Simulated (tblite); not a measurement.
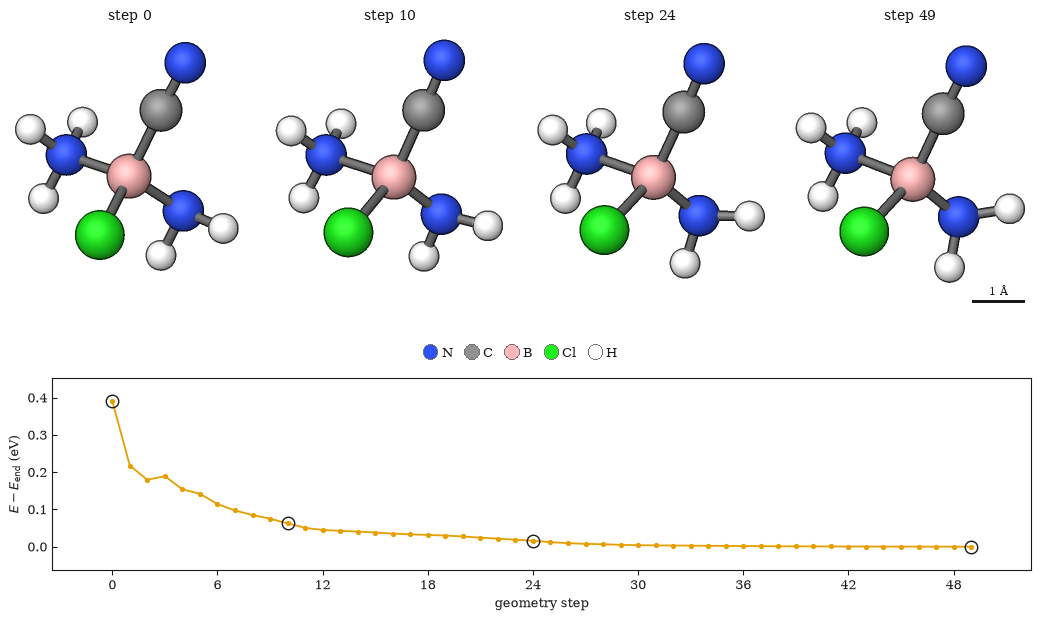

Frames of a relaxation of CH5BClN3, marked on the history of the run. A ball-and-stick model, seen at a tilt.

These are results of GFN2-xTB geometry optimisation, gas phase in tblite, not measurements. 

Describe the path.

An H atom moves most after the best rigid fit: 0.64 Å. Largest moves by element: H 0.64 Å, Cl 0.31 Å, N 0.16 Å, B 0.11 Å, C 0.10 Å. Some distances before and after: B–N 1.548 → 1.693 Å, B–N 1.530 → 1.453 Å, H–N 1.051 → 1.007 Å, B–Cl 1.854 → 1.889 Å. Bond angles that change, for instance: B–N–H 107.5° → 118.2°, B–N–H 108.0° → 118.5°, N–B–Cl 109.0° → 98.9°. Over 49 geometry steps the energy falls by 0.391 eV. From step 0 to 10: the Cl atom moves most (0.23 Å), energy −0.328 eV. From step 10 to 24: an H atom moves most (0.25 Å), energy −0.046 eV. From step 24 to 49: H atoms move most (0.20 Å), energy −0.016 eV.

```json
{"step": "0", "E − E(0), eV": "0.0000"}
{"step": "1", "E − E(0), eV": "-0.1732"}
{"step": "2", "E − E(0), eV": "-0.2113"}
{"step": "3", "E − E(0), eV": "-0.2017"}
{"step": "4", "E − E(0), eV": "-0.2369"}
{"step": "5", "E − E(0), eV": "-0.2490"}
{"step": "6", "E − E(0), eV": "-0.2766"}
{"step": "7", "E − E(0), eV": "-0.2938"}
{"step": "8", "E − E(0), eV": "-0.3060"}
{"step": "9", "E − E(0), eV": "-0.3157"}
{"step": "10", "E − E(0), eV": "-0.3284"}
{"step": "12", "E − E(0), eV": "-0.3462"}
{"step": "14", "E − E(0), eV": "-0.3503"}
{"step": "16", "E − E(0), eV": "-0.3558"}
{"step": "18", "E − E(0), eV": "-0.3594"}
{"step": "20", "E − E(0), eV": "-0.3636"}
{"step": "22", "E − E(0), eV": "-0.3694"}
{"step": "24", "E − E(0), eV": "-0.3749"}
{"step": "26", "E − E(0), eV": "-0.3814"}
{"step": "28", "E − E(0), eV": "-0.3845"}
{"step": "31", "E − E(0), eV": "-0.3875"}
{"step": "33", "E − E(0), eV": "-0.3881"}
{"step": "35", "E − E(0), eV": "-0.3890"}
{"step": "37", "E − E(0), eV": "-0.3895"}
{"step": "39", "E − E(0), eV": "-0.3900"}
{"step": "41", "E − E(0), eV": "-0.3904"}
{"step": "43", "E − E(0), eV": "-0.3905"}
{"step": "45", "E − E(0), eV": "-0.3907"}
{"step": "47", "E − E(0), eV": "-0.3908"}
{"step": "49", "E − E(0), eV": "-0.3909"}
```

Run time: the GFN2-xTB geometry optimisation behind this (11 atoms in its input) needed 0.59 s on one thread of Intel Xeon at 2.5 GHz, with a peak memory of 0.18 GiB. The host was shared with other jobs.
